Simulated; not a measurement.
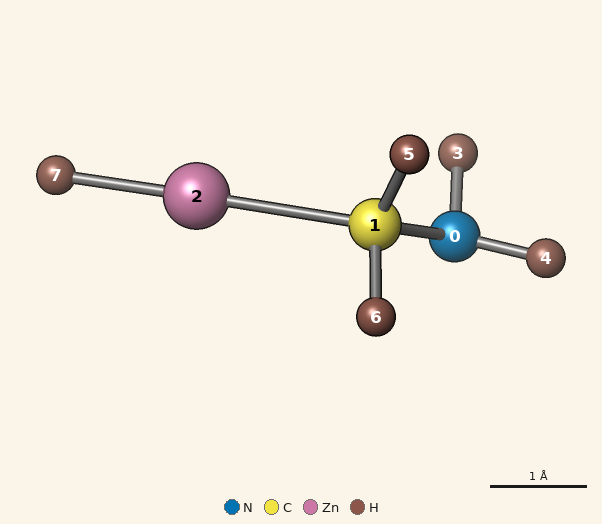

Starting geometry of the run. Atoms are numbered from 0, in the order of the input.

The calculation was set up as follows.

```yaml
crystal:
  periodic: [false, false, false]
  atoms:
    - {symbol: N, position_ang: [-0.274059, 0.601040, -1.053083]}
    - {symbol: C, position_ang: [0.308396, 0.352589, 0.269648]}
    - {symbol: Zn, position_ang: [0.131922, -1.542658, 0.748155]}
    - {symbol: H, position_ang: [-1.275210, 0.459374, -1.043044]}
    - {symbol: H, position_ang: [-0.124713, 1.560912, -1.344058]}
    - {symbol: H, position_ang: [-0.061331, 1.018875, 1.063816]}
    - {symbol: H, position_ang: [1.387728, 0.535507, 0.204904]}
    - {symbol: H, position_ang: [-0.000533, -3.042739, 1.097763]}
basis:
  gaussian: {orbitals: def2-SVP}
hamiltonian: {xc: {name: BLYP}, dispersion: d4}
md: {timestep: 2 fs, n_steps: 30, ensemble: nvt_nose_hoover, temperature: 1500, initial_velocities: maxwell_boltzmann, seed: 901}
```

It was started with:

```sh
dft run in.yaml --threads 2 --pin off --events-out ev --progress --plain --max-ram 4352MiB
```

Output (its end):

```
mean field -51018.29350439 eV, -1874.8877048450 hartree, gradient 2.3e-5 eV, S^2 0.000000; 1 other end points of the search recorded, 0 dependent functions left out
the calculation of the forces begins
reference -51018.29383114 eV, -1874.8877168529 hartree; 24, 24 occupied and 60, 60 virtual orbitals, 978 factors
md step    30: t =    60.00 fs  T =   701.2 K  F+E_penalty+E_count = -51018.55524569 eV  E_kin = 0.543823 eV  conserved = -51018.11959914 eV  (32 SCF iters, 9 dispersion substeps)
Total energy: -51018.55557244 eV, -1874.8973356681 hartree
Atom 0 at    -0.307447     0.374044    -0.931883 Å, force    -1.969624     0.631349    -0.171358 eV/Å
Atom 1 at     0.314599     0.445634     0.415998 Å, force     2.602487    -0.339380    -0.367516 eV/Å
Atom 2 at     0.139623    -1.511814     0.697477 Å, force    -1.240477    -0.571772     0.997571 eV/Å
Atom 3 at    -1.184683     0.970008    -0.801269 Å, force     0.993763    -0.946651    -0.874867 eV/Å
Atom 4 at     0.237601     0.819875    -1.674784 Å, force     0.145548     0.345386    -0.087625 eV/Å
Atom 5 at    -0.227054     1.251976     0.988040 Å, force     1.072843    -0.481567     0.377476 eV/Å
Atom 6 at     1.514538     0.547318     0.278300 Å, force    -2.274599     0.609929     0.589677 eV/Å
Atom 7 at    -0.523948    -3.012231     1.048084 Å, force     0.670059     0.752706    -0.463357 eV/Å
Dipole moment:     0.152053     0.407096    -0.176858 e Å
```

Self-consistency was reached.

Run time: the calculation behind this (8 atoms in its input) took 41 s (wall time) on 2 threads of Arm Neoverse V2. The host was shared, and the program was a development build.
